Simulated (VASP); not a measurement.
# Adsorption sites of O on Ir(111), part 3 of 7

Aim: adsorption energies of O on the high-symmetry sites of Ir(111), at a coverage of 1/4.

VASP 6.6.1, plane waves and PAW; the level of theory is named at each step.

So far. Step 3 (The bulk reference, job self-consistent run, k-mesh …): The run ends at a pressure of -0.29 GPa. Step 4 (Surface relaxation): The run ended after 8 ionic steps, 0.174 eV below its first step, once the forces on the free atoms met EDIFFG = -0.03.

## (5) Vacuum level and density of states

Level of this step: RPBE; plane waves and PAW (Ir) (VASP).

A static run writes the electrostatic potential without exchange and correlation (LVHAR), which is flat in the vacuum and gives the level to count from. The dipole correction cancels the field that unlike faces would set up across the vacuum.

Input file INCAR:

```
SYSTEM = Ir
PREC = Normal
ENCUT = 440
EDIFF = 1E-06
NELM = 120
ISMEAR = 1
SIGMA = 0.15
LREAL = .FALSE.
ALGO = Fast
GGA = RP
NBANDS = 66
LASPH = .TRUE.
LORBIT = 11
LWAVE = .FALSE.
LCHARG = .FALSE.
KPAR = 4
IDIPOL = 3
LDIPOL = .TRUE.
DIPOL = 0.5 0.5 0.497
LVHAR = .TRUE.
LVACPOTAV = .TRUE.
NEDOS = 1500
```

Input file POSCAR:

```
Ir
1.0
    5.4979375885      0.0000000000      0.0000000000
    2.7489687943      4.7613536201      0.0000000000
    0.0000000000      0.0000000000     19.4890472432
Ir
12
Selective dynamics
Direct
    0.1666666700      0.1666666700      0.3848315400  F F F
    0.6666666700      0.1666666700      0.3848315400  F F F
    0.1666666700      0.6666666700      0.3848315400  F F F
    0.6666666700      0.6666666700      0.3848315400  F F F
    0.8333333300      0.3333333300      0.4968111165  T T T
    0.3333333300      0.3333333300      0.4968111165  T T T
    0.8333333300      0.8333333300      0.4968111165  T T T
    0.3333333300      0.8333333300      0.4968111165  T T T
    0.0000000000      0.0000000000      0.6087625625  T T T
    0.5000000000      0.0000000000      0.6087625625  T T T
    0.0000000000      0.5000000000      0.6087625625  T T T
    0.5000000000      0.5000000000      0.6087625625  T T T
```

Input file KPOINTS:

```
Automatic mesh
0
Gamma
6 6 1
0 0 0
```

The projector-augmented-wave data sets are Ir (PBE family, release 64).

On the command line:

```bash
$ mpirun -np 4 vasp_std
```

What it wrote:

```text
[... set-up lines as in an earlier step ...]
 entering main loop
       N       E                     dE             d eps       ncg     rms          rms(c)
DAV:   1     0.950298239752E+03    0.95030E+03   -0.39727E+04   924   0.122E+03
DAV:   2     0.117100926186E+02   -0.93859E+03   -0.87452E+03   950   0.404E+02
DAV:   3    -0.895993973954E+02   -0.10131E+03   -0.93388E+02  1224   0.116E+02
DAV:   4    -0.971626125914E+02   -0.75632E+01   -0.70564E+01  1352   0.315E+01
DAV:   5    -0.975695347518E+02   -0.40692E+00   -0.37422E+00  1376   0.521E+00    0.419E+01
RMM:   6    -0.922353260491E+02    0.53342E+01   -0.10533E+01   947   0.200E+01    0.188E+01
RMM:   7    -0.954719431477E+02   -0.32366E+01   -0.18213E+01  1077   0.174E+01    0.167E+01
RMM:   8    -0.919196777898E+02    0.35523E+01   -0.49175E+00   986   0.126E+01    0.860E+00
RMM:   9    -0.921911411052E+02   -0.27146E+00   -0.19818E+00  1128   0.434E+00    0.921E+00
RMM:  10    -0.914200208210E+02    0.77112E+00   -0.49739E-01  1039   0.376E+00    0.175E+00
RMM:  11    -0.914028826407E+02    0.17138E-01   -0.20901E-01  1180   0.132E+00    0.687E-01
RMM:  12    -0.914034311117E+02   -0.54847E-03   -0.48595E-02  1285   0.680E-01    0.357E-01
RMM:  13    -0.914027372261E+02    0.69389E-03   -0.10283E-02  1327   0.265E-01    0.158E-01
RMM:  14    -0.914023652338E+02    0.37199E-03   -0.26607E-03  1345   0.107E-01    0.475E-02
RMM:  15    -0.914022048568E+02    0.16038E-03   -0.10252E-03  1116   0.997E-02    0.929E-02
RMM:  16    -0.914022407568E+02   -0.35900E-04   -0.43519E-04  1285   0.537E-02    0.207E-02
RMM:  17    -0.914024258039E+02   -0.18505E-03   -0.11631E-04  1136   0.299E-02    0.209E-02
RMM:  18    -0.914024966644E+02   -0.70861E-04   -0.83965E-05  1224   0.181E-02    0.753E-03
RMM:  19    -0.914025916454E+02   -0.94981E-04   -0.38648E-05  1068   0.149E-02    0.375E-03
RMM:  20    -0.914026140891E+02   -0.22444E-04   -0.11660E-05   876   0.790E-03    0.427E-03
RMM:  21    -0.914026383158E+02   -0.24227E-04   -0.14103E-06   687   0.785E-03    0.320E-03
RMM:  22    -0.914026530278E+02   -0.14712E-04    0.46161E-06   599   0.786E-03    0.226E-03
RMM:  23    -0.914026714680E+02   -0.18440E-04    0.49067E-06   588   0.499E-03    0.218E-03
RMM:  24    -0.914026764321E+02   -0.49641E-05    0.66457E-06   563   0.354E-03    0.178E-03
RMM:  25    -0.914026833724E+02   -0.69403E-05    0.44036E-06   557   0.388E-03    0.138E-03
RMM:  26    -0.914026854903E+02   -0.21179E-05    0.53315E-06   538   0.256E-03    0.941E-04
RMM:  27    -0.914026855084E+02   -0.18134E-07    0.33791E-06   366   0.147E-03
 -----------------------------------------------------------------------------
|                                                                             |
|           W    W    AA    RRRRR   N    N  II  N    N   GGGG   !!!           |
|           W    W   A  A   R    R  NN   N  II  NN   N  G    G  !!!           |
|           W    W  A    A  R    R  N N  N  II  N N  N  G       !!!           |
|           W WW W  AAAAAA  RRRRR   N  N N  II  N  N N  G  GGG   !            |
|           WW  WW  A    A  R   R   N   NN  II  N   NN  G    G                |
|           W    W  A    A  R    R  N    N  II  N    N   GGGG   !!!           |
|                                                                             |
|     Did not find any points to average over, which means that no vacuum     |
|     field-free region was found. Please increase the size of  your cell     |
|     in the dimension of the dipole correction to obtain accurate            |
|     workfunction values.                                                    |
|                                                                             |
 -----------------------------------------------------------------------------

   1 F= -.91402686E+02 E0= -.91404863E+02  d E =0.653198E-02
```

Elapsed: 57 s, on 4 MPI ranks of AMD EPYC 9R45, shared host; peak memory 1.3 GiB; 3.7 min of CPU time.

From OUTCAR (step 5):

```text
   NELECT =     108.0000    total number of electrons

 dipolmoment           0.000000      0.000000      0.000014 electrons x Angstroem

 E-fermi :  -0.0125

 k-point     1 :       0.0000    0.0000    0.0000
  band No.  band energies     occupation
    ...
     42      -1.1032      2.00000
     43      -1.1032      2.00000
     44      -1.0614      2.00000
     45      -0.3767      2.00317
     46      -0.3767      2.00317
     47       0.3381     -0.00465
     48       0.3381     -0.00465
     49       0.3381     -0.00465
     50       0.4272     -0.00027
     51       0.4693     -0.00005
    ...

  Total      -11.7814003    -11.7814003     -0.2118347     -0.0000000     -0.0000000      0.0000000
  in kB      -36.9987151    -36.9987151     -0.6652530     -0.0000000     -0.0000000      0.0000000
  external PRESSURE =     -24.8875611 kB  Pullay stress =       0.0000000 kB

 POSITION                                       TOTAL-FORCE (eV/Angst)
 -----------------------------------------------------------------------------------
      1.37448      0.79356      7.50000         0.000000      0.000000      0.009825
      4.12345      0.79356      7.50000         0.000000      0.000000      0.009825
      2.74897      3.17424      7.50000         0.000000      0.000000      0.009825
      5.49794      3.17424      7.50000         0.000000      0.000000      0.009825
      5.49794      1.58712      9.68238        -0.000000     -0.000000     -0.005237
      2.74897      1.58712      9.68238        -0.000000      0.000000     -0.005237
      6.87242      3.96779      9.68238        -0.000000     -0.000000     -0.005237
      4.12345      3.96779      9.68238        -0.000000      0.000000     -0.005237
      0.00000      0.00000     11.86420        -0.000000     -0.000000     -0.004587
      2.74897      0.00000     11.86420        -0.000000     -0.000000     -0.004587
      1.37448      2.38068     11.86420        -0.000000     -0.000000     -0.004587
      4.12345      2.38068     11.86420        -0.000000     -0.000000     -0.004587
 -----------------------------------------------------------------------------------
    total drift:                               -0.000002     -0.000001     -0.000848

  FREE ENERGIE OF THE ION-ELECTRON SYSTEM (eV)
  ---------------------------------------------------
  free  energy   TOTEN  =       -91.4026855084 eV

  energy  without entropy=      -91.4092174906  energy(sigma->0) =      -91.40486284

 vacuum level on the upper side and lower side of the slab         5.178         5.177

[... 6 parts as in an earlier step ...]

[... 11 further parts left out ...]
```

Numbers from this step:

* electronic cycles: 27
* Fermi energy: -0.0125 eV
* dipole moment: 0, 0, 1.40e-5 e·Å
* vacuum levels: 5.178, 5.177 eV
* work functions of the upper and lower face: 5.191, 5.189 eV

Zero at the Fermi level. Planar average of the electrostatic potential against height:

```
height (Å)  planar average of the electrostatic potential (eV)
         0                                                5.19
         1                                                5.19
         2                                                5.19
         3                                                5.19
         4                                                5.18
         5                                                5.10
         6                                                3.85
         7                                               -10.6
         8                                               -11.0
         9                                               -7.44
        10                                               -15.2
        11                                               -3.65
        12                                               -16.8
        13                                                1.56
        14                                                4.95
        15                                                5.17
        16                                                5.19
        17                                                5.19
        18                                                5.19
        19                                                5.19
```

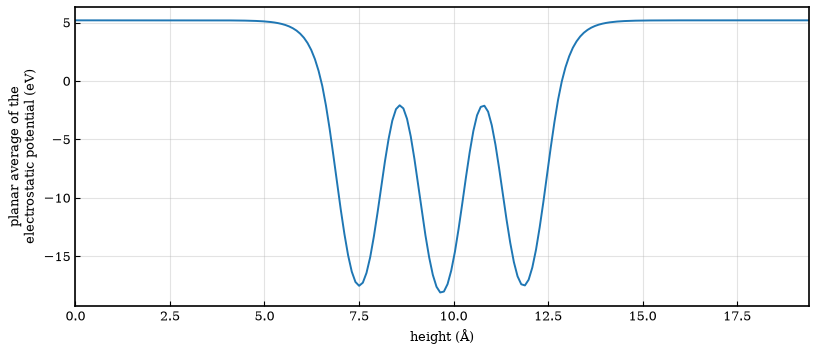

Planar average of the electrostatic potential, plotted against height.

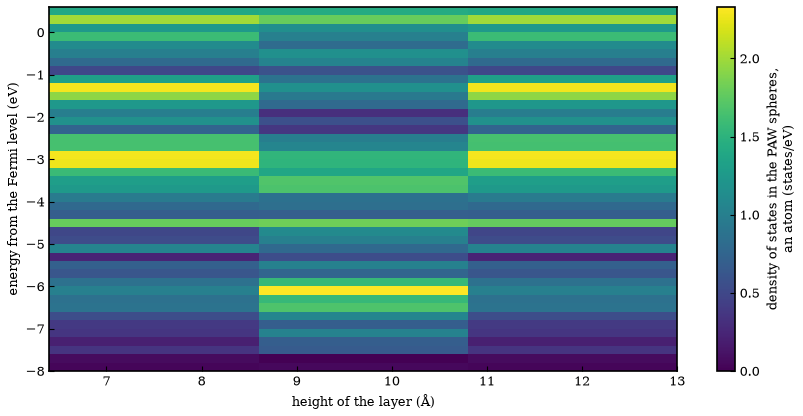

Density of states in the PAW spheres, an atom over height of the layer and energy from the Fermi level.

The map of layer states is cut here 0.5 eV above the Fermi level, so it leaves out the states above that.

The vacuum level lies 5.19 eV above the Fermi level at the upper face; both faces agree, as the slab has next to no dipole.

The program found no field-free point at its default tolerance, but its printed level agrees with the flat part of the planar average.

On this mesh the fine structure of the density of states is sampling noise, and high empty states may be cut by the number of bands.

(Part 3 of 7 ends here.)

[Lines on the potential files, build, host, timing and source positions are cut from VASP's logs without a mark.]

[Logs are printed without paths, hosts, clocks, repeated set-up lines and the standing remarks that a program may print on its own settings, such as how far it seeks lower states.]

[Hosts, paths, dates, database ids (printed as entryN), source tags and the programs' standing remarks are cut or masked in the printed files.]

[Runs that stopped without an error message from VASP are left out.]

[In band tables of VASP the shares of atoms and orbitals are scaled to a sum of 1 inside the atoms' spheres.]
